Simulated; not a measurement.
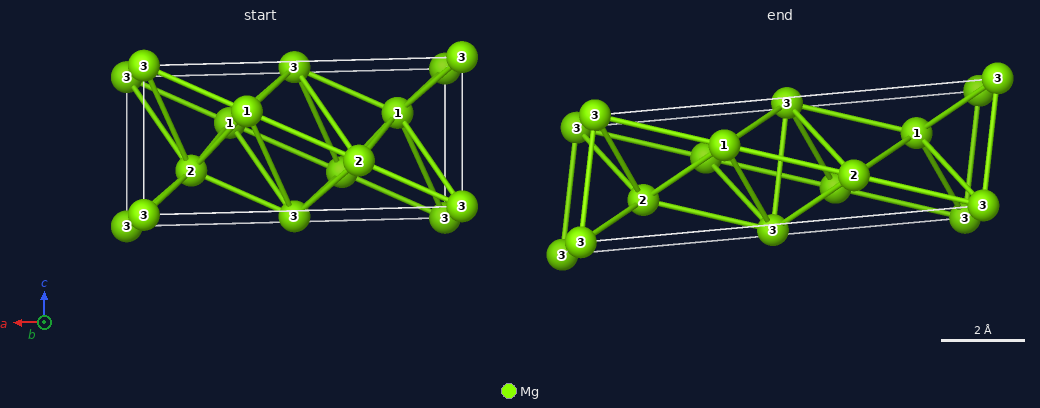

The structure of crystalline Mg (built on the Te_12 type) (coarse preliminary run) before (left) and after (right) a relaxation, at one scale.

Style: ball-and-stick. Shown: the conventional cell (2 times the calculation's cell), from a free direction. Lengths and directions refer to the drawn axes.

Case: Te type (C2/m, No. 12).

These are results of DFT PBE, scalar-relativistic, plane waves, PAW, not measurements. Set-up: plane-wave cutoff 420 eV; k-point mesh 4 × 4 × 6; occupations gaussian; smearing width 0.1 eV; no spin polarisation; cell and atoms relaxed; force threshold 0.04 eV/Å; at most 70 steps.

> Summarise the run.

The energy falls by 0.983 eV per cell of the calculation in 13 accepted moves (15 points after the start). The largest force component goes from 0.53 to 0.00022 eV/Å. The pressure goes from 9.77 to −0.04 GPa. At 2 points the geometry stayed and the basis and grid were re-selected for the new cell (energy shift of 26.3 meV per cell of the calculation at most each time). The largest moves relative to the cell, 0.090 Å, are those of Mg1 and Mg2. Mg2 goes along [1 0 1]. Cell: a 7.727 → 9.817 Å (+27.0 %), b 4.327 → 4.666 Å (+7.8 %), c 3.613 → 3.096 Å (−14.3 %), β 91.9° → 102.0°. Volume +14.9 %. Among the contacts that change: Mg1–Mg1 3.613 → 3.096 Å, Mg1–Mg3 2.730 → 3.221 Å, Mg1–Mg2 2.772 → 3.144 Å, Mg1–Mg3 (another image) 2.831 → 3.144 Å. The space group stays C2/m (No. 12).

The PBE cell relaxation behind this (3 atoms in its input) took 15 s on one thread (processor not recorded). The program was a development build.
